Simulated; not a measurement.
**Magnetic state of 1 ML Mn on Ru(0001), fcc site, 2 substrate layers from several starts**

Wanted: the moments of 1 ML Mn on Ru(0001), fcc site, 2 substrate layers and the energy of each order that was tried.

Method: PBE; plane-wave spin-polarised DFT, collinear, PAW, relaxation of atoms; PAW set soft_1.

### 1. The structure

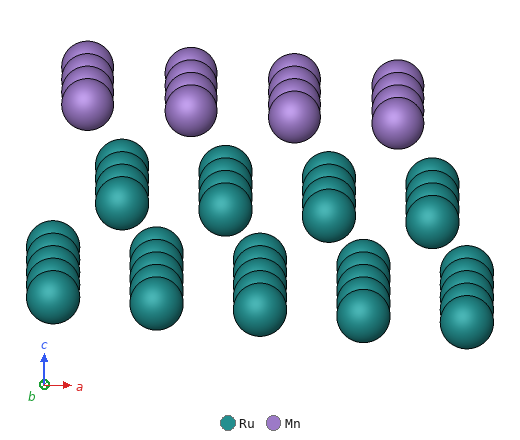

The cell as given, nearly edge on (ruthenium teal, manganese light purple). 4×4×1 cells are drawn. Some periodic images of atoms are drawn too.

The cell holds 3 atoms: 2 Ru and 1 Mn. Its edges and angles: a = 2.706 Å, b = 2.706 Å, c = 18.248 Å, α = 90.0°, β = 90.0°, γ = 120.0°. pseudomorphic film on a typed substrate lattice, hard-sphere layer spacings, unrelaxed, 14 A of vacuum. Vacuum lies along c.

### 2. Coarse relaxation

The atoms that the input leaves free are moved downhill until their forces fall under the threshold; the cell stays fixed.

input.yaml

```yaml
crystal:
  lattice:
    - [2.7058, 0.0, 0.0]
    - [-1.3529, 2.343292, 0.0]
    - [0.0, 0.0, 18.24788]
  atoms:
    - { symbol: Ru, position: [0.0, 0.0, 0.383606] }
    - { symbol: Ru, position: [0.666667, 0.333333, 0.500932] }
    - { symbol: Mn, position: [0.333333, 0.666667, 0.616394], spin: 3.5 }
magnetization:
  spin_polarized: true
kpoints:
  mp_grid: { grid: [10, 10, 1] }
hamiltonian:
  xc: pbe
  pseudopotentials: { kind: paw, paw: { folder: soft_1 } }
scf:
  occupations: { method: fermi_dirac, width: 0.1 }
  lower_state_search: "off"
relax:
  adjacent_minimum: "off"
  f_tol: 0.05
  max_steps: 40
```

On the command line:

```
$ dft run input.yaml --threads 4 --pin off --max-ram 8192MiB --backend cpu --events-out ev --progress --plain --runs-dir out
```

Numbers of over 12 decimals in the logs are rounded to 6 here.

The program printed:

```text
Warning: the atoms were moved onto the symmetric positions of the space group found under crystal.symmetry.tolerance 1.0e-5 (fractional; no operation is sought that the atoms, as they stand in a round, miss by more than twice it, and no atom is moved by as much as it), and the run uses the moved positions. Before a round's move an operation carried an atom to 2.71e-6 Å from where it should land, the largest such dist [...]
Engine: dft, aarch64-unknown-linux-gnu
Pseudopotentials: kind: paw
Pseudopotential: Ru, paw, valence charge 16, recommended cutoff 420 eV (normal), soft_1/Ru.paw
Pseudopotential: Mn, paw, valence charge 15, recommended cutoff 420 eV (normal), soft_1/Mn.paw
Functional definition: PBE
  parameter kappa = 0.804
  parameter beta = 0.066725
  exchange = pbe_x(kappa = kappa, mu = beta*pi^2/3)
  correlation = pbe_c(beta = beta)
Crystal: 3 atoms, lattice volume = 115.700 Å³
Basis set: ecut = 420 eV, 2287 PW (Γ), exchange–correlation on 40×40×250 points (8 copies of the dense FFT grid, shifted against one another)
Bands: 31, of which v1, the nominal top of the filled ones, is band 24 counted from 1 (23 counted from 0)
Symmetry: 6 space group operations
Space group: P3m1 (ITA 156), of the structure as read, at distance tolerance 4.9e-5 Å
Magnetic group: BNS 156.49 (UNI 1279), of the structure as read, at distance tolerance 4.9e-5 Å
k-points: 14 of 100 (time reversal used)
Non-local potential: Ru, projectors of the file, l = 0: 3, l = 1: 2, l = 2: 2, l = 3: 1
Non-local potential: Mn, projectors of the file, l = 0: 3, l = 1: 2, l = 2: 3, l = 3: 1
PAW form: soft (Blöchl's): semilocal exchange-correlation on the pseudo side does not see the compensation charge
PAW one-centre angular grid: Ru, 590 points (default); XC on 64 Gauss nodes
PAW one-centre angular grid: Mn, 590 points (default); XC on 64 Gauss nodes
Initial density: superposition of atomic densities (neutral atoms: chi_scale 0, normalization atom)
Starting moments: Σ|m| = 3.5 μB on 1 of 3 sites
Initial wavefunctions: pseudopotential atomic-orbital guess
Functional: x = pbe(κ = 0.804, μ = 0.219515), c = pbe(β = 0.066725)
SCF iter   1: F=—  HF=-15657.740710 eV  |F-HF|=—  |Δ(HF+E_count)|=         —  Δρ=1.04e-1 (↑5.67e-2 ↓1.04e-1)  dr2=1.30e2  dr2_m=1.00e0  M=2.300 μB ∫|m|=2.452 μB  β_m=0.30  ethr=3.10e-3  ⟨swp⟩=7.9  Hψ=4186  notcnv=0
preconditioner: auto → LDOS  [metal: Δε(μ)=0.058 eV  Ē_g=5.533 eV  σ=0.100 eV  W_gap=0.14  n_scr=12 (ndim 8)  ℏωp=16.6 eV  f_vac=0.558  D(μ)=3.02/eV (n_scr^D=12)]
spin=Collinear: LDOS preconditioning applied to the charge; magnetization (m = ρ↑ − ρ↓) channel mixes plain (no charge-response kernel on spin).
SCF iter   2: F=—  HF=-15655.048529 eV  |F-HF|=—  |Δ(HF+E_count)|=    2.69e0  Δρ=6.46e-2 (↑3.91e-2 ↓6.46e-2)  dr2=6.04e1  dr2_m=2.85e-1  M=2.560 μB ∫|m|=2.776 μB  β_m=0.30  ethr=3.10e-3  ⟨swp⟩=2.5  Hψ=1860  notcnv=0
SCF iter   3: F=—  HF=-15653.980723 eV  |F-HF|=—  |Δ(HF+E_count)|=    1.07e0  Δρ=1.80e-2 (↑1.34e-2 ↓1.80e-2)  dr2=2.08e0  dr2_m=6.44e-2  M=3.390 μB ∫|m|=3.641 μB  β_m=0.30  ethr=3.10e-3  ⟨swp⟩=3.9  Hψ=1995  notcnv=0
SCF iter   4: F=—  HF=-15653.906932 eV  |F-HF|=—  |Δ(HF+E_count)|=   7.38e-2  Δρ=1.00e-2 (↑1.00e-2 ↓6.22e-3)  dr2=1.11e0  dr2_m=1.56e-2  M=3.220 μB ∫|m|=3.540 μB  β_m=0.30  ethr=3.10e-3  ⟨swp⟩=2.5  Hψ=1402  notcnv=0
SCF iter   5: F=—  HF=-15653.908670 eV  |F-HF|=—  |Δ(HF+E_count)|=   1.74e-3  Δρ=5.66e-3 (↑3.45e-3 ↓5.66e-3)  dr2=1.04e-1  dr2_m=1.71e-2  M=3.279 μB ∫|m|=3.645 μB  β_m=0.30  ethr=2.37e-3  ⟨swp⟩=1.9  Hψ=937  notcnv=0
SCF iter   6: F=—  HF=-15653.922114 eV  |F-HF|=—  |Δ(HF+E_count)|=   1.34e-2  Δρ=3.58e-3 (↑3.58e-3 ↓2.71e-3)  dr2=5.29e-3  dr2_m=9.75e-3  M=3.254 μB ∫|m|=3.659 μB  β_m=0.30  ethr=2.22e-4  ⟨swp⟩=2.1  Hψ=1273  notcnv=0
Mixer restart at iter 6: flushing history
spin-set hold released at iteration 6 (the charge has settled, or the pull on large starting moments outlasts its swing): the magnetisation degrees of freedom join the quasi-Newton model from the next iteration; the mixer history was flushed
SCF iter   7: F=—  HF=-15653.927353 eV  |F-HF|=—  |Δ(HF+E_count)|=   5.24e-3  Δρ=2.68e-3 (↑2.68e-3 ↓2.43e-3)  dr2=2.46e-3  dr2_m=6.64e-3  M=3.253 μB ∫|m|=3.690 μB  β_m=0.65  ethr=1.12e-5  ⟨swp⟩=1.7  Hψ=1069  notcnv=0
SCF iter   8: F=—  HF=-15653.935873 eV  |F-HF|=—  |Δ(HF+E_count)|=   8.52e-3  Δρ=1.58e-3 (↑1.00e-3 ↓1.58e-3)  dr2=5.51e-3  dr2_m=1.69e-3  M=3.245 μB ∫|m|=3.765 μB  β_m=0.82  ethr=5.23e-6  ⟨swp⟩=2.0  Hψ=1583  notcnv=0
SCF iter   9: F=—  HF=-15653.938412 eV  |F-HF|=—  |Δ(HF+E_count)|=   2.54e-3  Δρ=1.14e-3 (↑1.14e-3 ↓7.34e-4)  dr2=2.39e-3  dr2_m=3.43e-4  M=3.220 μB ∫|m|=3.811 μB  β_m=0.61  ethr=5.23e-6  ⟨swp⟩=3.1  Hψ=1921  notcnv=0
SCF iter  10: F=—  HF=-15653.938552 eV  |F-HF|=—  |Δ(HF+E_count)|=   1.40e-4  Δρ=4.34e-4 (↑4.34e-4 ↓1.76e-4)  dr2=1.47e-4  dr2_m=7.74e-5  M=3.214 μB ∫|m|=3.839 μB  β_m=0.80  ethr=5.09e-6  ⟨swp⟩=2.3  Hψ=1319  notcnv=0
SCF iter  11: F=—  HF=-15653.938598 eV  |F-HF|=—  |Δ(HF+E_count)|=   4.65e-5  Δρ=2.05e-4 (↑2.05e-4 ↓1.69e-4)  dr2=6.78e-5  dr2_m=2.34e-5  M=3.207 μB ∫|m|=3.851 μB  β_m=0.88  ethr=3.12e-7  ⟨swp⟩=2.3  Hψ=1600  notcnv=0
SCF iter  12: F=—  HF=-15653.938613 eV  |F-HF|=—  |Δ(HF+E_count)|=   1.45e-5  Δρ=1.13e-4 (↑1.13e-4 ↓7.49e-5)  dr2=2.48e-5  dr2_m=6.02e-6  M=3.203 μB ∫|m|=3.853 μB  β_m=0.89  ethr=1.33e-7  ⟨swp⟩=4.9  Hψ=2879  notcnv=0
SCF iter  13: F=-15653.938585 eV  HF=-15653.938616 eV  |F-HF|=3.09e-5  |Δ(HF+E_count)|=   2.71e-6  Δρ=7.14e-5 (↑7.14e-5 ↓5.94e-5)  dr2=3.37e-5  dr2_m=2.87e-6  M=3.199 μB ∫|m|=3.855 μB  ethr=5.28e-8  ⟨swp⟩=4.0  Hψ=2599  notcnv=0
SCF 1 converged in 13 iterations: F = -15653.938585 eV  dr2 = 3.37e-5
[...]
relax step   1: F+E_penalty+E_count = -15653.93858464 eV  Δ(F+E_penalty+E_count) = +0.000e0 eV  max|allowed force component| = 8.779e-1 eV/Å  Δτ_max = 0.0000 Å  (13 SCF iters, dr2 threshold 6.25e-5 eV, accepted)
[...]
relax step   2: F+E_penalty+E_count = -15653.97537595 eV  Δ(F+E_penalty+E_count) = -3.679e-2 eV  max|allowed force component| = 3.092e-1 eV/Å  Δτ_max = 0.0474 Å  (7 SCF iters, dr2 threshold 4.82e-5 eV, accepted)
[...]
relax step   4: F+E_penalty+E_count = -15653.98559176 eV  Δ(F+E_penalty+E_count) = -1.022e-2 eV  max|allowed force component| = 5.289e-2 eV/Å  Δτ_max = 0.0417 Å  (11 SCF iters, accepted)
[...]
relax step   5: F+E_penalty+E_count = -15653.98574822 eV  Δ(F+E_penalty+E_count) = -1.565e-4 eV  max|allowed force component| = 2.338e-3 eV/Å  Δτ_max = 0.0040 Å  (8 SCF iters, accepted)
SCF converged after 8 iterations
Magnetization: 3.4499 μB (25.2250 up, 21.7750 down)
Absolute magnetization: 3.9927 μB (∫|ρ↑−ρ↓|, with the PAW one-centre terms)
Spin contamination: 0.4331 ħ² per cell (⟨S²⟩ above its minimum at these occupations)
Per-site moments (μB) at R_I (Å): [(-0.095772, 1.063937), (-0.114660, 1.063937), (3.448945, 1.116143)]
Free energy (F): -15653.985748 eV
Harris-Foulkes:  -15653.985748 eV  (|F-HF|=1.13e-8)
Internal energy: -15653.846730 eV  (E = F + TS)
E sigma→0 (E₀):  -15653.916239 eV
Entropy (-TS):   -0.139018 eV (-46.339 meV/atom)
Fermi energy:    4.512747 eV
--- Per-component energies (eV) ---
  E_band       = -1098.951232
  E_kinetic    = 1232.424459
  E_local      = -46819.153683  (includes V_loc(G=0)·N_el)
  E_nonlocal   = 1290.408091
  E_hartree    = 22343.619143
  E_xc         = -445.320887
  E_vxc        = -564.257801  (∫ρ·V_xc dr)
  E_paw        = -8333.041054  (= ΣΔE_a)
  E_vpaw       = -925.619146  (= ΣTr[D̂ρ^β])
  E_aug_tail   = 0.001406  (compensation charges beyond the density's cutoff)
  E_ewald      = 15077.215796
  E_smearing   = -0.139018  (= −TS)
  E_closure    = -0.000000  (closes the sum)
  Σ components = -15653.985748   (vs F -15653.985748, Δ=0.00e0)
--- Forces (eV/Å), atoms counted from 1 ---
  atom   1  Ru     0.00000000    -0.00000000    -0.00234831
  atom   2  Ru     0.00000000     0.00000000     0.00166942
  atom   3  Mn     0.00000000     0.00000000     0.00064802
  max |Σ_I F_I| component: 3.09e-5 eV/Å
--- Relaxed structure (5 steps of the walk, 4 accepted, 0 SCFs on fresh bases) ---
  F+E_penalty+E_count = -15653.98574822 eV   max|allowed force component| = 2.338e-3 eV/Å
  atoms:
    - { symbol: Ru, position: [1.5131614193290679e-19, 3.026322838658138e-19, 0.384656] }
    - { symbol: Ru, position: [0.666667, 0.333333, 0.497125] }
    - { symbol: Mn, position: [0.333333, 0.666667, 0.619151] }
```

Run time: 12 s. Hardware: 4 threads of Arm Neoverse V2, shared host; peak memory 0.4 GiB.

Relaxation path:

```tsv
step	energy less that of the first step (eV)	largest force component (eV/Å)
1	0.0000	0.8779
2	-0.0368	0.3092
3	-0.0124	0.4740
4	-0.0470	0.0529
5	-0.0472	0.0023
```

Relaxation step 3 was tried and not accepted.

Forces are held to the 6 operations that the run works with; a distortion that breaks them can't arise in this run.

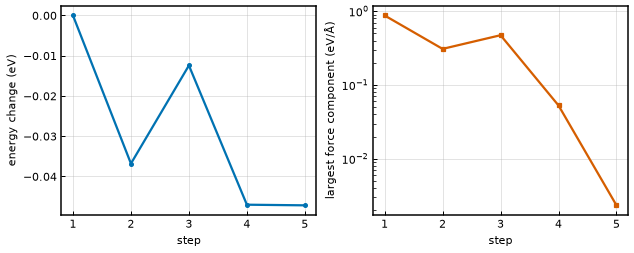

Energy and largest force along the relaxation.

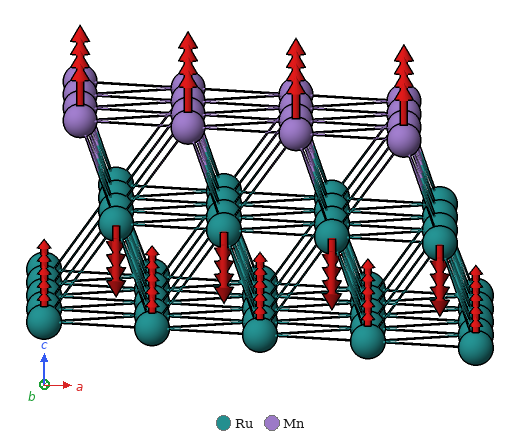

Displacements in the relaxation, exaggerated; the longest in the cell stands for 0.07 Å. 4×4×1 cells are drawn. Some periodic images of atoms are drawn too.

The atoms that moved most (Å):

```tsv
atom	dx	dy	dz	length
Ru2	0.000	0.000	-0.069	0.069
Mn3	0.000	0.000	0.050	0.050
Ru1	0.000	0.000	0.019	0.019
```

Final coordinates:

```xyz
3
Lattice="2.7058 0.0000 0.0000 -1.3529 2.3433 0.0000 0.0000 0.0000 18.2479" Properties=species:S:1:pos:R:3
Ru    0.0000    0.0000    7.0192
Ru    1.3529    0.7811    9.0715
Mn    0.0000    1.5622   11.2982
```

The relaxation ends 16 meV an atom lower, with a largest force component of 0.0023 eV/Å.

### 3. Relaxation

The relaxation goes on from the geometry reached so far.

input.yaml, the sections that differ from step 2:

```yaml
crystal:
  lattice:
    - [2.70580027, 0.0, 0.0]
    - [-1.35290013, 2.34329177, 0.0]
    - [0.0, 0.0, 18.24788]
  atoms:
    - { symbol: Ru, position: [0.0, 0.0, 0.38465612] }
    - { symbol: Ru, position: [0.66666667, 0.33333333, 0.49712537] }
    - { symbol: Mn, position: [0.33333333, 0.66666667, 0.61915051], spin: 3.5 }
kpoints:
  mp_grid: { grid: [14, 14, 1] }
relax:
  adjacent_minimum: "off"
  f_tol: 0.01
  max_steps: 60
# magnetization, hamiltonian, scf: as in step 2
```

The program printed:

```text
[...]
Crystal: 3 atoms, lattice volume = 115.700 Å³
Basis set: ecut = 420 eV, 2287 PW (Γ), exchange–correlation on 40×40×250 points (8 copies of the dense FFT grid, shifted against one another)
Bands: 31, of which v1, the nominal top of the filled ones, is band 24 counted from 1 (23 counted from 0)
Symmetry: 6 space group operations
[...]
k-points: 24 of 196 (time reversal used)
[...]
Starting moments: Σ|m| = 3.5 μB on 1 of 3 sites
[...]
SCF iter   1: F=—  HF=-15657.516605 eV  |F-HF|=—  |Δ(HF+E_count)|=         —  Δρ=9.59e-2 (↑5.57e-2 ↓9.59e-2)  dr2=1.13e2  dr2_m=7.39e-1  M=2.402 μB ∫|m|=2.553 μB  β_m=0.30  ethr=3.10e-3  ⟨swp⟩=8.2  Hψ=7285  notcnv=0
[...]
SCF iter  15: F=-15653.971456 eV  HF=-15653.971456 eV  |F-HF|=2.67e-7  |Δ(HF+E_count)|=   4.07e-8  Δρ=9.12e-6 (↑9.12e-6 ↓7.64e-6)  dr2=3.86e-7  dr2_m=1.67e-8  M=3.318 μB ∫|m|=4.072 μB  ethr=5.32e-9  ⟨swp⟩=4.1  Hψ=4516  notcnv=0
SCF 1 converged in 15 iterations: F = -15653.971456 eV  dr2 = 3.86e-7
[...]
relax step   1: F+E_penalty+E_count = -15653.97145607 eV  Δ(F+E_penalty+E_count) = +0.000e0 eV  max|allowed force component| = 1.054e-1 eV/Å  Δτ_max = 0.0000 Å  (15 SCF iters, dr2 threshold 2.50e-6 eV, accepted)
[...]
relax step   2: F+E_penalty+E_count = -15653.97187998 eV  Δ(F+E_penalty+E_count) = -4.239e-4 eV  max|allowed force component| = 2.475e-2 eV/Å  Δτ_max = 0.0063 Å  (5 SCF iters, dr2 threshold 6.94e-7 eV, accepted)
[...]
relax step   4: F+E_penalty+E_count = -15653.97188032 eV  Δ(F+E_penalty+E_count) = -3.327e-7 eV  max|allowed force component| = 2.472e-2 eV/Å  Δτ_max = 0.0000 Å  (8 SCF iters, accepted)
[...]
relax step   6: F+E_penalty+E_count = -15653.97193443 eV  Δ(F+E_penalty+E_count) = -5.411e-5 eV  max|allowed force component| = 1.001e-2 eV/Å  Δτ_max = 0.0036 Å  (7 SCF iters, accepted)
[...]
relax step   7: F+E_penalty+E_count = -15653.97193921 eV  Δ(F+E_penalty+E_count) = -4.782e-6 eV  max|allowed force component| = 9.542e-5 eV/Å  Δτ_max = 0.0007 Å  (4 SCF iters, accepted)
SCF converged after 4 iterations
Magnetization: 3.3032 μB (25.1516 up, 21.8484 down)
Absolute magnetization: 4.0691 μB (∫|ρ↑−ρ↓|, with the PAW one-centre terms)
[...]
Per-site moments (μB) at R_I (Å): [(-0.155186, 1.067061), (-0.158508, 1.067061), (3.426297, 1.116143)]
Free energy (F): -15653.971939 eV
[...]
Internal energy: -15653.818705 eV  (E = F + TS)
E sigma→0 (E₀):  -15653.895322 eV
Entropy (-TS):   -0.153234 eV (-51.078 meV/atom)
Fermi energy:    4.512506 eV
[...]
--- Forces (eV/Å), atoms counted from 1 ---
  atom   1  Ru     0.00000000     0.00000000    -0.00004015
  atom   2  Ru     0.00000000    -0.00000000     0.00010582
  atom   3  Mn     0.00000000    -0.00000000    -0.00003445
  max |Σ_I F_I| component: 3.12e-5 eV/Å
--- Relaxed structure (7 steps of the walk, 5 accepted, 0 SCFs on fresh bases) ---
  F+E_penalty+E_count = -15653.97193921 eV   max|allowed force component| = 9.542e-5 eV/Å
  atoms:
    - { symbol: Ru, position: [0, 0, 0.384444] }
    - { symbol: Ru, position: [0.666667, 0.333333, 0.497434] }
    - { symbol: Mn, position: [0.333333, 0.666667, 0.619055] }
```

The job ended after 20 s (4 threads; peak memory 0.43 GiB; 74 s of CPU time).

The steps of the relaxation:

```tsv
step	energy less that of the first step (eV)	largest force component (eV/Å)
1	0.0000	0.1054
2	-0.0004	0.0247
3	-0.0004	0.0251
4	-0.0004	0.0247
5	-0.0004	0.0255
6	-0.0005	0.0100
7	-0.0005	0.0001
```

Relaxation steps 3, 5 were tried and not accepted.

Forces are held to the 6 operations that the run works with; a distortion that breaks them can't arise in this run.

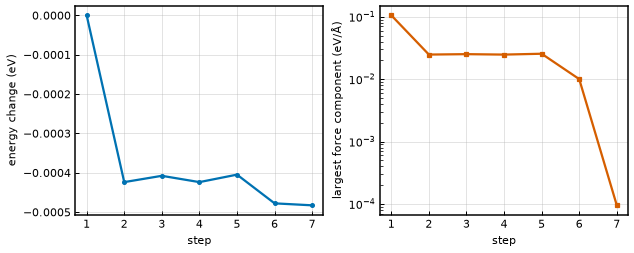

Energy and largest force along the relaxation.

The relaxed structure:

```xyz
3
Lattice="2.7058 0.0000 0.0000 -1.3529 2.3433 0.0000 0.0000 0.0000 18.2479" Properties=species:S:1:pos:R:3
Ru    0.0000    0.0000    7.0153
Ru    1.3529    0.7811    9.0771
Mn    0.0000    1.5622   11.2964
```

(Continued in part 2 of 2.)

[Logs and program files are shortened in this print: banners, set-up blocks, solver, clock and traceback lines can be left out without a mark of their own.]

[Logs are printed without paths, hosts, clocks, repeated set-up lines and the standing remarks that a program may print on its own settings, such as how far it seeks lower states.]

[Hosts, paths, dates, database ids (printed as entryN), source tags and the programs' standing remarks are cut or masked in the printed files.]

[Where a cell is said to come from a database of computed structures, the database is the Materials Project.]
